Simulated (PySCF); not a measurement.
# AlH3 (SMILES [H][Al]([H])[H]): levels of theory compared

Aim: a comparison of 6 runs (B2PLYP/6-31G, M06-2X/6-31G, r2SCAN/6-31G, CCSDT(Q)/6-31G, CCSDT/6-31G, CISD/6-31G) of AlH3. 

The calculation is run with PySCF 2.14.0.

2 further runs of the same task are left out: 2 set aside as unsound or not needed.

## Step 1: The molecule

AlH3 has 4 atoms, charge 0, and is taken as a singlet. SMILES: `[H][Al]([H])[H]`. The Al1–H2 distance was set to 1.864 Å, away from the relaxed value.

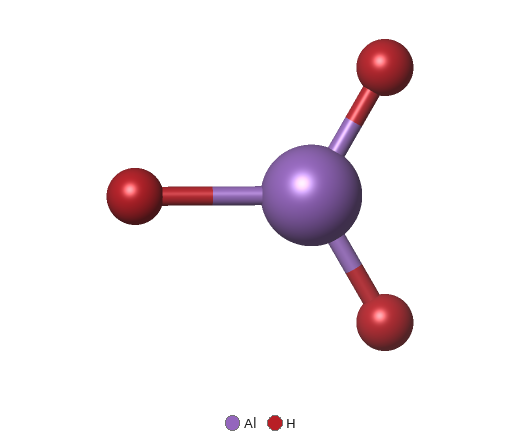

The structure, seen from a chosen angle (aluminium purple, hydrogen red).

## Step 2: A single-point energy at B2PLYP/6-31G (run 1)

The input, run.py:

```python
from pyscf import gto, dft, mp

mol = gto.Mole()
mol.atom = '''
Al    -0.310508     0.006079    -0.002898
H      1.552650    -0.030520     0.014610
H     -1.060308     1.365939    -0.022038
H     -1.113328    -1.323201     0.001562
'''
mol.verbose = 3
mol.max_memory = 1860
mol.charge = 0
mol.basis = '6-31g'
mol.build()

ks = dft.RKS(mol)
ks.xc = '0.53*HF + 0.47*B88, 0.73*LYP'
ks.conv_tol = 1e-10
ks.grids.level = 5
ks.kernel()
if not ks.converged:
    ks = ks.newton().run(ks.mo_coeff, ks.mo_occ)

pt = mp.MP2(ks, frozen=5).run()
e_tot = ks.e_tot + 0.27 * pt.e_corr
print('PT2 part  %.8f' % (0.27 * pt.e_corr))
print('E = %.10f Eh' % e_tot)
```

Started as:

```bash
$ OMP_NUM_THREADS=1 python run.py
```

The log of the run:

```text
converged SCF energy = -243.986752889778
E(RMP2) = -244.043110382274  E_corr = -0.0563574924961706
E(SCS-RMP2) = -244.052539705276  E_corr = -0.0657868154987149
PT2 part  -0.01521652
E = -244.0019694128 Eh
```

It took 0.98 s on 1 thread of AMD EPYC 9R45 (Zen 5), shared host; peak memory 0.18 GiB.

## Step 3: A single-point energy at M06-2X/6-31G (run 2)

The input, job.py:

```python
from pyscf import gto, dft

mol = gto.M(
    atom='''
Al  -0.310508   0.006079  -0.002898
H    1.552650  -0.030520   0.014610
H   -1.060308   1.365939  -0.022038
H   -1.113328  -1.323201   0.001562
''',
    verbose=4,
    basis='6-31g',
    max_memory=1860,
)

mf = dft.RKS(mol)
mf.xc = 'm06-2x'
mf.grids.level = 5
mf.conv_tol = 1e-10
mf.kernel()
if not mf.converged:
    mf = mf.newton().run(mf.mo_coeff, mf.mo_occ)

etot = mf.e_tot
print(f'total energy: {etot:.8f} hartree')
```

Started as:

```bash
$ OMP_NUM_THREADS=1 python job.py
```

The log of the run:

```text
PySCF version 2.14.0

[... 67 lines left out ...]
converged SCF energy = -244.11046944982
total energy: -244.11046945 hartree
```

Run time: 1.2 s. Hardware: 1 thread of AMD EPYC 9R45 (Zen 5), shared host; peak memory 0.18 GiB.

Runs 3 to 5 aren't shown in full; the table further down has their settings and results.

## Step 4: The energy at CISD/6-31G (run 6)

The input, job.py:

```python
from pyscf import gto, ci

molecule = gto.M(
    atom='''
Al  -0.310508   0.006079  -0.002898
H    1.552650  -0.030520   0.014610
H   -1.060308   1.365939  -0.022038
H   -1.113328  -1.323201   0.001562
''',
    basis='6-31g',
    max_memory=1860,
    verbose=4,
)

mf = molecule.RHF()
mf.conv_tol = 1e-10
mf.kernel()
if not mf.converged:
    mf = mf.newton().run(mf.mo_coeff, mf.mo_occ)

cisd = ci.CISD(mf, frozen=5)
cisd.kernel()
e_tot = cisd.e_tot
print('E = %.10f Eh' % e_tot)
```

Started as:

```bash
$ OMP_NUM_THREADS=1 python job.py
```

The log of the run:

```text
PySCF version 2.14.0

[INPUT] num. atoms = 4
[INPUT] num. electrons = 16
[INPUT] charge = 0
[INPUT] spin (= nelec alpha-beta = 2S) = 0
[INPUT] symmetry False subgroup None
[INPUT] Mole.unit = angstrom
[INPUT] Symbol           X                Y                Z      unit          X                Y                Z       unit  Magmom
[INPUT]  1 Al    -0.310508000000   0.006079000000  -0.002898000000 AA   -0.586775079486   0.011487645111  -0.005476426309 Bohr   0.0
[INPUT]  2 H      1.552650000000  -0.030520000000   0.014610000000 AA    2.934083267306  -0.057674441322   0.027608898680 Bohr   0.0
[INPUT]  3 H     -1.060308000000   1.365939000000  -0.022038000000 AA   -2.003691727685   2.581250612862  -0.041645784333 Bohr   0.0
[INPUT]  4 H     -1.113328000000  -1.323201000000   0.001562000000 AA   -2.103885006810  -2.500487497751   0.002951752207 Bohr   0.0

nuclear repulsion = 13.1050010826392
number of shells = 13
number of NR pGTOs = 58
number of NR cGTOs = 19
basis = 6-31g
ecp = {}

******** <class 'pyscf.scf.hf.RHF'> ********
method = RHF
initial guess = minao
damping factor = 0
level_shift factor = 0
DIIS = <class 'pyscf.scf.diis.CDIIS'>
diis_start_cycle = 1
diis_space = 8
diis_damp = 0
SCF conv_tol = 1e-10
SCF conv_tol_grad = None
SCF max_cycles = 50
direct_scf = True
direct_scf_tol = 1e-13
Set gradient conv threshold to 1e-05
Initial guess from minao.
init E= -243.157987033187
  HOMO = -0.300539125243454  LUMO = -0.00597615836883469  gap/eV = 8.01547
cycle= 1 E= -243.561623183124  delta_E= -0.404  |g|= 0.133  |ddm|= 1.35
  HOMO = -0.40280062992835  LUMO = 0.0141817185880087  gap/eV = 11.34667
cycle= 2 E= -243.573441376482  delta_E= -0.0118  |g|= 0.0313  |ddm|= 0.272
  HOMO = -0.402113035735482  LUMO = 0.0254395532581115  gap/eV = 11.63430
cycle= 3 E= -243.57426798268  delta_E= -0.000827  |g|= 0.00431  |ddm|= 0.0841
  HOMO = -0.401946960571882  LUMO = 0.0245200112722319  gap/eV = 11.60476
cycle= 4 E= -243.57428458355  delta_E= -1.66e-05  |g|= 0.00034  |ddm|= 0.0132
  HOMO = -0.402015733013453  LUMO = 0.0244141860596752  gap/eV = 11.60375
cycle= 5 E= -243.574284680407  delta_E= -9.69e-08  |g|= 5.15e-05  |ddm|= 0.00117
  HOMO = -0.40202984662267  LUMO = 0.024411359630949  gap/eV = 11.60406
cycle= 6 E= -243.57428468323  delta_E= -2.82e-09  |g|= 3.62e-06  |ddm|= 0.000257
  HOMO = -0.402028979303808  LUMO = 0.0244118673937181  gap/eV = 11.60405
cycle= 7 E= -243.574284683241  delta_E= -1.1e-11  |g|= 2.36e-07  |ddm|= 1.56e-05
  HOMO = -0.40202901139016  LUMO = 0.024411919261103  gap/eV = 11.60405
Extra cycle  E= -243.574284683241  delta_E= 1.71e-13  |g|= 5.38e-08  |ddm|= 6.55e-07
converged SCF energy = -243.574284683241

******** <class 'pyscf.ci.cisd.RCISD'> ********
CISD nocc = 3, nmo = 14
frozen orbitals 5
max_cycle = 50
direct = 0
conv_tol = 1e-09
max_cycle = 50
max_space = 12
lindep = 0
nroots = 1
Init t2, MP2 energy = -0.0431497216768149
RCISD converged
E(RCISD) = -243.634631094513  E_corr = -0.0603464112719481
E = -243.6346310945 Eh
```

Run time: 0.38 s. Hardware: 1 thread of AMD EPYC 9R45 (Zen 5), shared host; peak memory 0.12 GiB.

## Step 5: All runs side by side

```tsv
run	level	frozen core orbitals	integration grid	energy (Eh)	dipole moment (D) of the reference	HOMO energy (eV)	LUMO energy (eV)	wall time
1	B2PLYP/6-31G	5	5	-244.001969	0.66	-9.18	-0.94	0.98 s
2	M06-2X/6-31G	–	5	-244.110469	0.62	-9.15	-1.36	1.2 s
3	r2SCAN/6-31G	–	5	-244.111944	0.63	-7.28	-2.34	1.2 s
4	CCSDT(Q)/6-31G	5	–	-243.637426	0.72	-10.94	0.66	0.4 s
5	CCSDT/6-31G	5	–	-243.637397	0.72	-10.94	0.66	0.4 s
6	CISD/6-31G	5	–	-243.634631	0.72	-10.94	0.66	0.38 s
```

## Step 6: What came out

| quantity | value |
| --- | --- |
| run 6: total energy | -243.63463 Eh |
| run 6: dipole moment (Hartree–Fock density) | 0.72 D |
| run 6: HOMO energy (Hartree–Fock orbitals) | -10.94 eV |
| run 6: LUMO energy (Hartree–Fock orbitals) | 0.66 eV |
| run 6: HOMO–LUMO gap (Hartree–Fock orbitals) | 11.60 eV |
| run 6: correlation energy (5 core orbitals frozen) | -60.3 mEh |

**Reading.** Over runs 1, 2, 3 the dipole moment (its size) runs from 0.62 D (M06-2X/6-31G) to 0.66 D (B2PLYP/6-31G). A double hybrid's value is that of its SCF part. Over runs 1, 2, 3 the HOMO–LUMO gap runs from 4.94 eV (r2SCAN/6-31G) to 8.24 eV (B2PLYP/6-31G). Totals of different functionals can't be ranked against each other. All runs together took 4.5 s, the longest 1.2 s.
